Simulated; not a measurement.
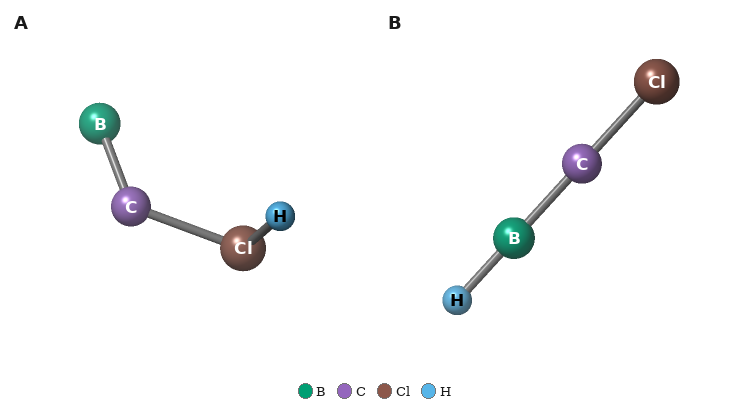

2 stationary structures of one formula. State: charge +1, singlet. Geometries: PBE-D4/def2-SVP. Electronic energies: PBE-D4/def2-SVP, without zero-point energy. No frequency run is at hand to confirm each as a minimum.

**Rank them by energy, lowest first.**

B is lowest (C∞v); A lies 80.9 kcal/mol above it (C1).

Cost: of two timed runs behind this (inputs of 4 atoms), the shorter took 21 s of wall time and the longer 24 s, on 2 threads of Arm Neoverse V1. The hosts were shared, and the program was a development build.
